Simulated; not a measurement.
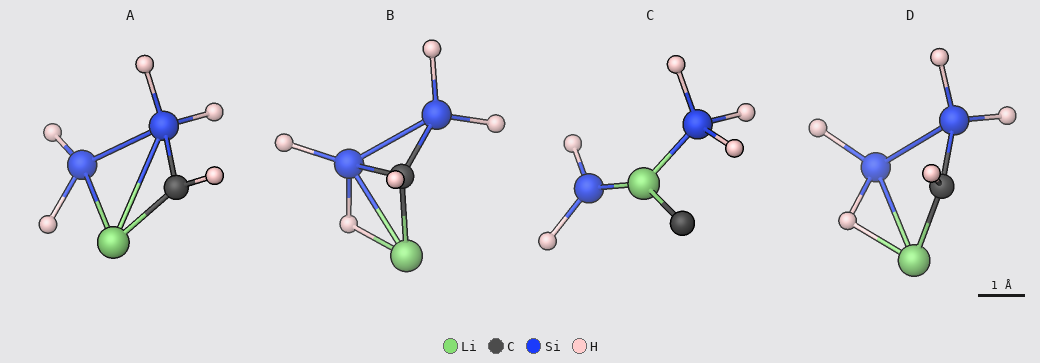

4 geometries from one relaxation of CH5LiSi2, in shuffled order. A ball-and-stick model, seen from a free direction.



All numbers below come from RKS PBE-D4/def2-SVP. Settings: force threshold 0.03 eV/Å; at most 250 steps.

Put them in the order of the run, from the start to the converged end.

Answer. C, A, D, B. They are steps 0, 10, 23, 36, at +12.872 eV, +2.586 eV, +1.587 eV relative to the last. Over 35 accepted moves (36 points after the start) the energy falls by 12.872 eV. The largest force component goes from 6.8 to 0.011 eV/Å. The line search rejected the trial step at point 14 of the run, counted from 0. An H atom moves most after the best rigid fit: 1.92 Å. Largest moves by element: H 1.92 Å, Li 1.68 Å, C 1.34 Å, Si 0.87 Å. Near-neighbour distances that change, for instance: C–Si 3.451 → 1.864 Å, Li–Si 1.795 → 3.190 Å, H–Si 1.552 → 2.684 Å, C–H 2.018 → 1.106 Å. New bonds form: C–H (2.02 → 1.11 Å), C–Si (2.51 → 1.85 Å), C–Si (3.45 → 1.86 Å). Bonds break: H–Si (1.55 → 2.68 Å), Li–Si (1.80 → 3.19 Å). Among the angles between lasting bonds that change: C–Li–Si 145.6° → 48.3°, Li–Si–H 123.1° → 52.9°, Li–Si–H 128.5° → 138.9°. The run took 51 s on 2 threads of Intel Xeon @ 2.60GHz, on a shared host.
